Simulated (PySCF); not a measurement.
# C2H9GeOP: core binding energies at several levels of theory, part 2 of 3

PySCF 2.14.0. Atoms count from 0. Earlier steps stand in the parts before.

## Step 5: X-ray photoelectron lines: PBE0, X2C

The job: settings as JSON, then the geometry in Å.

```
{"job": {"kind": "xps", "xc": "PBE0"}, "charge": 0, "multiplicity": 1}
C     -2.236149    -0.371051    -0.212020
O     -0.958214    -0.932877    -0.187985
Ge     0.301943    -0.263439     0.889831
C      0.883547     1.463002     0.196099
P      1.930456    -1.909693     0.851995
H     -2.239333     0.680822    -0.561945
H     -2.863468    -0.950071    -0.909017
H     -2.730988    -0.393836     0.779253
H     -0.306273    -0.118260     2.307408
H      1.684834     1.877750     0.825089
H      0.046603     2.177531     0.181821
H      1.263067     1.340993    -0.828370
H      2.312377    -1.577200    -0.485038
H      2.910452    -1.038137     1.425511
```

Level: delta-SCF UKS PBE0, pcX-2 on the ionised atom, pcseg-1 elsewhere, spin-free X2C.

Standard output:

```text
ground state, core basis on atom 0 (C), 163 functions
  cycle   1  E = -2592.33408888  |g| = 6.48e-01
  cycle   2  E = -2592.15796109  |g| = 1.14e+00
  cycle   3  E = -2592.42086667  |g| = 1.09e-01
  cycle   4  E = -2592.42324983  |g| = 4.18e-02
  cycle   5  E = -2592.42368921  |g| = 7.80e-03
  cycle   6  E = -2592.42370518  |g| = 2.03e-03
  cycle   7  E = -2592.42370596  |g| = 3.06e-04
  E(ground) = -2592.42709741 Eh
hole in C 1s of atom 0
  cycle   1  E = -2581.16516013  |g| = 1.51e+00
  cycle   2  E = -2579.35530760  |g| = 2.23e+00
  cycle   3  E = -2581.49818818  |g| = 6.51e-01
  cycle   4  E = -2581.66232792  |g| = 3.68e-01
  cycle   5  E = -2581.70848595  |g| = 9.22e-02
  cycle   6  E = -2581.71194340  |g| = 2.28e-02
  cycle   7  E = -2581.71226803  |g| = 6.15e-03
  cycle   8  E = -2581.71229415  |g| = 2.76e-03
  cycle   9  E = -2581.71229955  |g| = 1.06e-03
  cycle  10  E = -2581.71230015  |g| = 4.09e-04
  E(ion) = -2581.71559966 Eh   <S^2> = 0.7647   hole on atom = 1.000   binding energy = 291.475 eV
ground state, core basis on atom 1 (O), 163 functions
  cycle   1  E = -2592.45497790  |g| = 9.34e-02
  cycle   2  E = -2592.45465174  |g| = 5.53e-02
  cycle   3  E = -2592.45475526  |g| = 5.02e-02
  cycle   4  E = -2592.45518881  |g| = 2.98e-03
  cycle   5  E = -2592.45519144  |g| = 5.22e-04
  cycle   6  E = -2592.45519129  |g| = 7.58e-05
  E(ground) = -2592.45795999 Eh
hole in O 1s of atom 1
  cycle   1  E = -2571.89721005  |g| = 2.24e+00
  cycle   2  E = -2571.56199620  |g| = 2.13e+00
  cycle   3  E = -2572.70334633  |g| = 3.20e-01
  cycle   4  E = -2572.73285127  |g| = 9.04e-02
  cycle   5  E = -2572.73679470  |g| = 2.49e-02
  cycle   6  E = -2572.73710322  |g| = 5.12e-03
  cycle   7  E = -2572.73711726  |g| = 1.89e-03
  cycle   8  E = -2572.73711944  |g| = 5.46e-04
  cycle   9  E = -2572.73711960  |g| = 2.34e-04
  E(ion) = -2572.73967400 Eh   <S^2> = 0.7588   hole on atom = 1.000   binding energy = 536.562 eV
ground state, core basis on atom 3 (C), 163 functions
  cycle   1  E = -2592.42327469  |g| = 7.97e-02
  cycle   2  E = -2592.42219363  |g| = 9.41e-02
  cycle   3  E = -2592.42376931  |g| = 2.27e-02
  cycle   4  E = -2592.42386890  |g| = 2.29e-03
  cycle   5  E = -2592.42387005  |g| = 4.86e-04
  E(ground) = -2592.42677719 Eh
hole in C 1s of atom 3
  cycle   1  E = -2581.20034831  |g| = 1.51e+00
  cycle   2  E = -2580.74619448  |g| = 1.65e+00
  cycle   3  E = -2581.73118556  |g| = 2.99e-01
  cycle   4  E = -2581.75525112  |g| = 2.01e-01
  cycle   5  E = -2581.77204390  |g| = 4.05e-02
  cycle   6  E = -2581.77267975  |g| = 1.19e-02
  cycle   7  E = -2581.77277545  |g| = 2.16e-03
  cycle   8  E = -2581.77278082  |g| = 9.15e-04
  cycle   9  E = -2581.77278260  |g| = 4.15e-04
  E(ion) = -2581.77574035 Eh   <S^2> = 0.7639   hole on atom = 1.000   binding energy = 289.829 eV
ground state, core basis on atom 4 (P), 174 functions
  cycle   1  E = -2592.51725769  |g| = 2.42e-01
  cycle   2  E = -2592.51732372  |g| = 2.65e-02
  cycle   3  E = -2592.51730912  |g| = 2.09e-02
  cycle   4  E = -2592.51740271  |g| = 5.16e-03
  cycle   5  E = -2592.51741044  |g| = 9.72e-04
  cycle   6  E = -2592.51740895  |g| = 1.98e-04
  E(ground) = -2592.52070451 Eh
hole in P 1s of atom 4
  cycle   1  E = -2512.45551324  |g| = 4.76e+00
  cycle   2  E = -2511.51842407  |g| = 2.38e+00
  cycle   3  E = -2509.33412903  |g| = 2.11e+00
  cycle   4  E = -2513.57734641  |g| = 2.38e-01
  cycle   5  E = -2513.59393156  |g| = 1.34e-01
  cycle   6  E = -2513.60283995  |g| = 4.88e-02
  cycle   7  E = -2513.60388857  |g| = 1.84e-02
  cycle   8  E = -2513.60405922  |g| = 3.73e-03
  cycle   9  E = -2513.60406521  |g| = 1.58e-03
  cycle  10  E = -2513.60406621  |g| = 3.29e-04
  E(ion) = -2513.60734669 Eh   <S^2> = 0.7519   hole on atom = 1.000   binding energy = 2147.342 eV
hole in P 2p of atom 4
  cycle   1  E = -2587.13064446  |g| = 1.36e+00
  cycle   2  E = -2587.11594795  |g| = 1.06e+00
  cycle   3  E = -2587.48784027  |g| = 2.19e-01
  cycle   4  E = -2587.51105138  |g| = 1.13e-01
  cycle   5  E = -2587.51569674  |g| = 4.40e-02
  cycle   6  E = -2587.51655273  |g| = 9.99e-03
  cycle   7  E = -2587.51660203  |g| = 1.60e-03
  cycle   8  E = -2587.51660398  |g| = 6.48e-04
  cycle   9  E = -2587.51660471  |g| = 2.08e-04
  E(ion) = -2587.51986240 Eh   <S^2> = 0.7528   hole on atom = 1.002   binding energy = 136.080 eV
  2p3/2 = 135.843 eV   2p1/2 = 136.725 eV
```

Wall time 59 s (1 thread of Arm Neoverse V1, shared host); peak memory 0.78 GiB.

Binding energies by hole, beside the orbital energy of the ground state; the difference holds orbital relaxation and, for a density functional, its self-interaction error:

| hole | stands for | environment | ΔSCF (eV; 2p as the shell's mean) | −ε (eV) | ⟨S²⟩ |
| --- | --- | --- | --- | --- | --- |
| C1s on C0 | C0 | methyl carbon bonded to O | 291.47 | 279.4 | 0.765 |
| O1s on O1 | O1 | oxygen bonded to C, Ge | 536.56 | 522.6 | 0.759 |
| C1s on C3 | C3 | methyl carbon bonded to Ge | 289.83 | 278.4 | 0.764 |
| P1s on P4 | P4 | phosphorus bonded to Ge, 2 H | 2147.34 | 2106.4 | 0.752 |
| P2p on P4 | P4 | phosphorus bonded to Ge, 2 H | 136.14 | 128.9 | 0.753 |

With the spin-orbit splitting: P4 2p3/2 135.84, 2p1/2 136.72 eV. The table gives each 2p level as the mean over the whole 2p shell (two parts 2p3/2, one part 2p1/2), which differs a little from the single hole in the log.

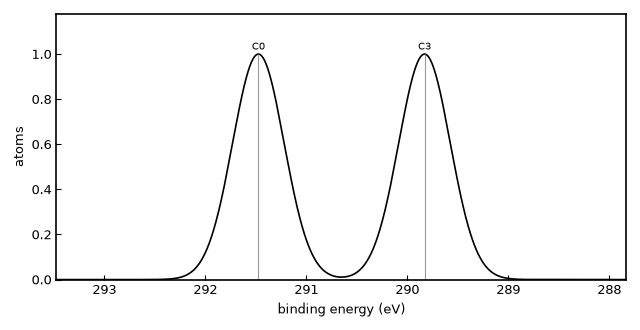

The C1s photoelectron lines, weighted by the number of atoms. Lines are broadened to a width of 0.60 eV (Gaussian).

## Step 6: Core-electron binding energies: PBE, X2C

The job, as its differences from that of step 5:

```diff
@@ -1,2 +1,2 @@
-{"job": {"kind": "xps", "xc": "PBE0"}, "charge": 0, "multiplicity": 1}
+{"job": {"kind": "xps", "xc": "PBE"}, "charge": 0, "multiplicity": 1}
 C     -2.236149    -0.371051    -0.212020
```

Method: delta-SCF UKS PBE, pcX-2 on the ionised atom, pcseg-1 elsewhere, spin-free X2C.

Standard output:

```text
ground state, core basis on atom 0 (C), 163 functions
  cycle   1  E = -2592.19620305  |g| = 7.93e-01
  cycle   2  E = -2591.42812257  |g| = 2.02e+00
  cycle   3  E = -2592.31679054  |g| = 2.76e-01
  cycle   4  E = -2592.33282354  |g| = 1.24e-01
  cycle   5  E = -2592.33629764  |g| = 3.04e-02
  cycle   6  E = -2592.33659578  |g| = 9.06e-03
  cycle   7  E = -2592.33662206  |g| = 1.87e-03
  cycle   8  E = -2592.33662380  |g| = 6.22e-04
  cycle   9  E = -2592.33662477  |g| = 1.04e-04
  E(ground) = -2592.34126610 Eh
hole in C 1s of atom 0
  cycle   1  E = -2581.09138955  |g| = 1.52e+00
  cycle   2  E = -2577.96811843  |g| = 2.64e+00
  cycle   3  E = -2581.08583449  |g| = 1.06e+00
  cycle   4  E = -2581.52450358  |g| = 5.54e-01
  cycle   5  E = -2581.62553816  |g| = 1.76e-01
  cycle   6  E = -2581.63751235  |g| = 6.35e-02
  cycle   7  E = -2581.64042570  |g| = 1.54e-02
  cycle   8  E = -2581.64055671  |g| = 5.12e-03
  cycle   9  E = -2581.64057266  |g| = 1.12e-03
  cycle  10  E = -2581.64057133  |g| = 4.04e-04
  E(ion) = -2581.64509034 Eh   <S^2> = 0.7619   hole on atom = 1.000   binding energy = 291.058 eV
ground state, core basis on atom 1 (O), 163 functions
  cycle   1  E = -2592.36695923  |g| = 1.17e-01
  cycle   2  E = -2592.36551318  |g| = 9.90e-02
  cycle   3  E = -2592.36565411  |g| = 9.54e-02
  cycle   4  E = -2592.36726935  |g| = 5.83e-03
  cycle   5  E = -2592.36728349  |g| = 1.55e-03
  cycle   6  E = -2592.36727777  |g| = 3.04e-04
  E(ground) = -2592.37112050 Eh
hole in O 1s of atom 1
  cycle   1  E = -2571.81673339  |g| = 2.26e+00
  cycle   2  E = -2568.72729523  |g| = 3.01e+00
  cycle   3  E = -2571.97269974  |g| = 1.05e+00
  cycle   4  E = -2572.60288336  |g| = 3.29e-01
  cycle   5  E = -2572.64742062  |g| = 1.60e-01
  cycle   6  E = -2572.65734531  |g| = 3.24e-02
  cycle   7  E = -2572.65787213  |g| = 1.38e-02
  cycle   8  E = -2572.65797718  |g| = 2.57e-03
  cycle   9  E = -2572.65798045  |g| = 7.37e-04
  cycle  10  E = -2572.65797995  |g| = 1.89e-04
  E(ion) = -2572.66154540 Eh   <S^2> = 0.7571   hole on atom = 1.000   binding energy = 536.325 eV
ground state, core basis on atom 3 (C), 163 functions
  cycle   1  E = -2592.33620310  |g| = 8.99e-02
  cycle   2  E = -2592.33362890  |g| = 1.28e-01
  cycle   3  E = -2592.33639407  |g| = 4.46e-02
  cycle   4  E = -2592.33678621  |g| = 5.74e-03
  cycle   5  E = -2592.33679203  |g| = 1.52e-03
  cycle   6  E = -2592.33679371  |g| = 3.57e-04
  E(ground) = -2592.34081614 Eh
hole in C 1s of atom 3
  cycle   1  E = -2581.12632442  |g| = 1.52e+00
  cycle   2  E = -2579.74000446  |g| = 2.20e+00
  cycle   3  E = -2581.55626900  |g| = 5.33e-01
  cycle   4  E = -2581.54134942  |g| = 6.06e-01
  cycle   5  E = -2581.69123866  |g| = 1.28e-01
  cycle   6  E = -2581.69868753  |g| = 4.90e-02
  cycle   7  E = -2581.70031123  |g| = 8.10e-03
  cycle   8  E = -2581.70034880  |g| = 2.76e-03
  cycle   9  E = -2581.70035538  |g| = 5.33e-04
  cycle  10  E = -2581.70035457  |g| = 1.87e-04
  E(ion) = -2581.70444440 Eh   <S^2> = 0.7614   hole on atom = 1.000   binding energy = 289.430 eV
ground state, core basis on atom 4 (P), 174 functions
  cycle   1  E = -2592.43079094  |g| = 3.10e-01
  cycle   2  E = -2592.43084546  |g| = 4.05e-02
  cycle   3  E = -2592.43071568  |g| = 3.69e-02
  cycle   4  E = -2592.43096643  |g| = 1.37e-02
  cycle   5  E = -2592.43101754  |g| = 2.95e-03
  cycle   6  E = -2592.43102054  |g| = 8.71e-04
  cycle   7  E = -2592.43101844  |g| = 1.32e-04
  E(ground) = -2592.43552504 Eh
hole in P 1s of atom 4
  cycle   1  E = -2512.40723822  |g| = 4.79e+00
  cycle   2  E = -2507.01445373  |g| = 3.34e+00
  cycle   3  E = -2487.10954497  |g| = 4.37e+00
  cycle   4  E = -2512.79842956  |g| = 1.18e+00
  cycle   5  E = -2513.25267140  |g| = 8.29e-01
  cycle   6  E = -2513.54776643  |g| = 1.86e-01
  cycle   7  E = -2513.55354784  |g| = 1.42e-01
  cycle   8  E = -2513.56407240  |g| = 2.10e-02
  cycle   9  E = -2513.56430552  |g| = 8.67e-03
  cycle  10  E = -2513.56435351  |g| = 1.58e-03
  cycle  11  E = -2513.56435140  |g| = 3.39e-04
  E(ion) = -2513.56884869 Eh   <S^2> = 0.7514   hole on atom = 1.000   binding energy = 2146.072 eV
hole in P 2p of atom 4
  cycle   1  E = -2587.05570480  |g| = 1.37e+00
  cycle   2  E = -2581.77695880  |g| = 2.57e+00
  cycle   3  E = -2586.54050967  |g| = 1.30e+00
  cycle   4  E = -2587.38749333  |g| = 2.49e-01
  cycle   5  E = -2587.41815205  |g| = 2.30e-01
  cycle   6  E = -2587.44197266  |g| = 6.94e-02
  cycle   7  E = -2587.44398634  |g| = 2.27e-02
  cycle   8  E = -2587.44428275  |g| = 5.45e-03
  cycle   9  E = -2587.44429645  |g| = 1.78e-03
  cycle  10  E = -2587.44429865  |g| = 4.34e-04
  E(ion) = -2587.44876339 Eh   <S^2> = 0.7517   hole on atom = 1.002   binding energy = 135.697 eV
  2p3/2 = 135.468 eV   2p1/2 = 136.359 eV
```

It took 27 s on 1 thread of Arm Neoverse V1, shared host; peak memory 0.63 GiB.

Binding energies by hole, beside the orbital energy of the ground state; the difference holds orbital relaxation and, for a density functional, its self-interaction error:

| hole | stands for | environment | ΔSCF (eV; 2p as the shell's mean) | −ε (eV) | ⟨S²⟩ |
| --- | --- | --- | --- | --- | --- |
| C1s on C0 | C0 | methyl carbon bonded to O | 291.06 | 270.1 | 0.762 |
| O1s on O1 | O1 | oxygen bonded to C, Ge | 536.32 | 510.2 | 0.757 |
| C1s on C3 | C3 | methyl carbon bonded to Ge | 289.43 | 269.2 | 0.761 |
| P1s on P4 | P4 | phosphorus bonded to Ge, 2 H | 2146.07 | 2081.4 | 0.751 |
| P2p on P4 | P4 | phosphorus bonded to Ge, 2 H | 135.76 | 122.8 | 0.752 |

With the spin-orbit splitting: P4 2p3/2 135.47, 2p1/2 136.36 eV. The table gives each 2p level as the mean over the whole 2p shell (two parts 2p3/2, one part 2p1/2), which differs a little from the single hole in the log.

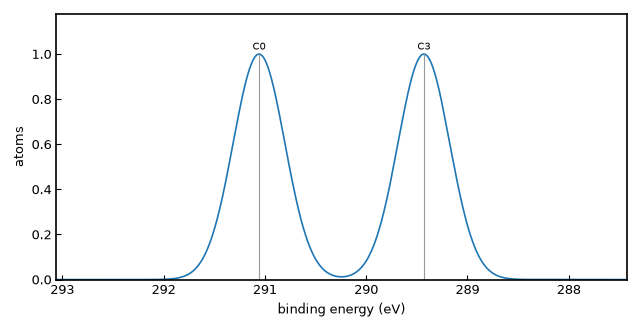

The C1s photoelectron lines, weighted by the number of atoms. Lines are broadened to a width of 0.60 eV (Gaussian).

## Step 7: Core-electron binding energies: HF, X2C

The job, as its differences from that of step 6:

```diff
@@ -1,2 +1,2 @@
-{"job": {"kind": "xps", "xc": "PBE"}, "charge": 0, "multiplicity": 1}
+{"job": {"kind": "xps", "xc": "HF"}, "charge": 0, "multiplicity": 1}
 C     -2.236149    -0.371051    -0.212020
```

Method: delta-SCF UKS HF, pcX-2 on the ionised atom, pcseg-1 elsewhere, spin-free X2C.

Standard output:

```text
ground state, core basis on atom 0 (C), 163 functions
  cycle   1  E = -2589.58995493  |g| = 5.62e-01
  cycle   2  E = -2589.65463875  |g| = 3.47e-01
  cycle   3  E = -2589.67809767  |g| = 6.77e-02
  cycle   4  E = -2589.67968090  |g| = 1.43e-02
  cycle   5  E = -2589.67977598  |g| = 3.65e-03
  cycle   6  E = -2589.67978554  |g| = 1.04e-03
  cycle   7  E = -2589.67978646  |g| = 2.73e-04
  E(ground) = -2589.67978646 Eh
hole in C 1s of atom 0
  cycle   1  E = -2578.40275259  |g| = 1.48e+00
  cycle   2  E = -2578.75713147  |g| = 7.65e-01
  cycle   3  E = -2578.94200781  |g| = 1.21e-01
  cycle   4  E = -2578.94770836  |g| = 3.86e-02
  cycle   5  E = -2578.94857784  |g| = 1.89e-02
  cycle   6  E = -2578.94918486  |g| = 1.13e-02
  cycle   7  E = -2578.94954679  |g| = 4.28e-03
  cycle   8  E = -2578.94959575  |g| = 1.48e-03
  cycle   9  E = -2578.94960028  |g| = 6.25e-04
  cycle  10  E = -2578.94960101  |g| = 3.05e-04
  E(ion) = -2578.94960101 Eh   <S^2> = 0.7957   hole on atom = 1.000   binding energy = 291.983 eV
ground state, core basis on atom 1 (O), 163 functions
  cycle   1  E = -2589.71446434  |g| = 3.88e-02
  cycle   2  E = -2589.71460636  |g| = 1.04e-02
  cycle   3  E = -2589.71462177  |g| = 5.96e-03
  cycle   4  E = -2589.71462762  |g| = 5.97e-04
  cycle   5  E = -2589.71462780  |g| = 2.45e-04
  E(ground) = -2589.71462780 Eh
hole in O 1s of atom 1
  cycle   1  E = -2569.16470190  |g| = 2.21e+00
  cycle   2  E = -2569.67542782  |g| = 1.21e+00
  cycle   3  E = -2569.99625148  |g| = 1.09e-01
  cycle   4  E = -2569.99980367  |g| = 2.19e-02
  cycle   5  E = -2570.00019000  |g| = 1.16e-02
  cycle   6  E = -2570.00034101  |g| = 4.28e-03
  cycle   7  E = -2570.00036621  |g| = 1.25e-03
  cycle   8  E = -2570.00036806  |g| = 4.84e-04
  E(ion) = -2570.00036806 Eh   <S^2> = 0.7700   hole on atom = 1.000   binding energy = 536.452 eV
ground state, core basis on atom 3 (C), 163 functions
  cycle   1  E = -2589.68008365  |g| = 4.97e-02
  cycle   2  E = -2589.68034582  |g| = 3.11e-02
  cycle   3  E = -2589.68051861  |g| = 3.74e-03
  cycle   4  E = -2589.68052240  |g| = 5.03e-04
  cycle   5  E = -2589.68052257  |g| = 1.72e-04
  E(ground) = -2589.68052257 Eh
hole in C 1s of atom 3
  cycle   1  E = -2578.44637145  |g| = 1.49e+00
  cycle   2  E = -2578.79779552  |g| = 7.97e-01
  cycle   3  E = -2579.01036467  |g| = 1.04e-01
  cycle   4  E = -2579.01515711  |g| = 2.60e-02
  cycle   5  E = -2579.01570836  |g| = 1.67e-02
  cycle   6  E = -2579.01613467  |g| = 8.62e-03
  cycle   7  E = -2579.01632254  |g| = 2.76e-03
  cycle   8  E = -2579.01634094  |g| = 8.91e-04
  cycle   9  E = -2579.01634243  |g| = 3.11e-04
  E(ion) = -2579.01634243 Eh   <S^2> = 0.7873   hole on atom = 1.000   binding energy = 290.187 eV
ground state, core basis on atom 4 (P), 174 functions
  cycle   1  E = -2589.77429768  |g| = 8.46e-02
  cycle   2  E = -2589.77448772  |g| = 8.28e-03
  cycle   3  E = -2589.77450014  |g| = 2.83e-03
  cycle   4  E = -2589.77450245  |g| = 7.67e-04
  cycle   5  E = -2589.77450278  |g| = 2.42e-04
  E(ground) = -2589.77450278 Eh
hole in P 1s of atom 4
  cycle   1  E = -2509.61281956  |g| = 4.68e+00
  cycle   2  E = -2510.60647832  |g| = 1.08e+00
  cycle   3  E = -2510.73212353  |g| = 1.08e-01
  cycle   4  E = -2510.73554605  |g| = 2.07e-02
  cycle   5  E = -2510.73576876  |g| = 5.65e-03
  cycle   6  E = -2510.73580982  |g| = 3.06e-03
  cycle   7  E = -2510.73582603  |g| = 1.80e-03
  cycle   8  E = -2510.73583470  |g| = 1.03e-03
  cycle   9  E = -2510.73583780  |g| = 4.95e-04
  E(ion) = -2510.73583780 Eh   <S^2> = 0.7551   hole on atom = 1.000   binding energy = 2150.752 eV
hole in P 2p of atom 4
  cycle   1  E = -2584.39815113  |g| = 1.34e+00
  cycle   2  E = -2584.73081221  |g| = 4.77e-01
  cycle   3  E = -2584.77590234  |g| = 2.98e-02
  cycle   4  E = -2584.77653597  |g| = 1.24e-02
  cycle   5  E = -2584.77667680  |g| = 5.72e-03
  cycle   6  E = -2584.77673417  |g| = 2.97e-03
  cycle   7  E = -2584.77675211  |g| = 1.68e-03
  cycle   8  E = -2584.77675915  |g| = 9.63e-04
  cycle   9  E = -2584.77676187  |g| = 4.30e-04
  E(ion) = -2584.77676187 Eh   <S^2> = 0.7608   hole on atom = 1.002   binding energy = 135.995 eV
  2p3/2 = 135.723 eV   2p1/2 = 136.575 eV
```

Run time: 40 s. Hardware: 1 thread of Arm Neoverse V1, shared host; peak memory 0.64 GiB.

The holes in one table. −ε is the ground-state orbital energy:

| hole | stands for | environment | ΔSCF (eV; 2p as the shell's mean) | −ε (eV) | ⟨S²⟩ |
| --- | --- | --- | --- | --- | --- |
| C1s on C0 | C0 | methyl carbon bonded to O | 291.98 | 306.9 | 0.796 |
| O1s on O1 | O1 | oxygen bonded to C, Ge | 536.45 | 559.2 | 0.770 |
| C1s on C3 | C3 | methyl carbon bonded to Ge | 290.19 | 305.7 | 0.787 |
| P1s on P4 | P4 | phosphorus bonded to Ge, 2 H | 2150.75 | 2181.3 | 0.755 |
| P2p on P4 | P4 | phosphorus bonded to Ge, 2 H | 136.01 | 146.3 | 0.761 |

With the spin-orbit splitting: P4 2p3/2 135.72, 2p1/2 136.58 eV. The table gives each 2p level as the mean over the whole 2p shell (two parts 2p3/2, one part 2p1/2), which differs a little from the single hole in the log.

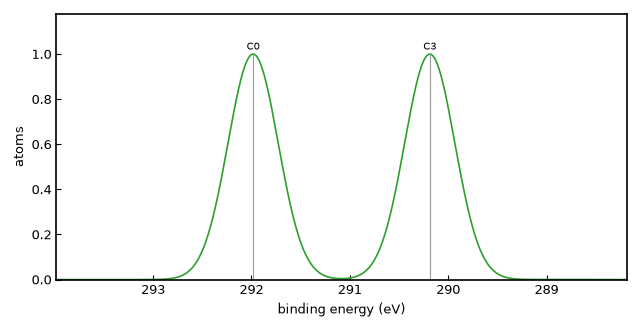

The C1s photoelectron lines, weighted by the number of atoms. Lines are broadened to a width of 0.60 eV (Gaussian).

(Continued in part 3 of 3.)
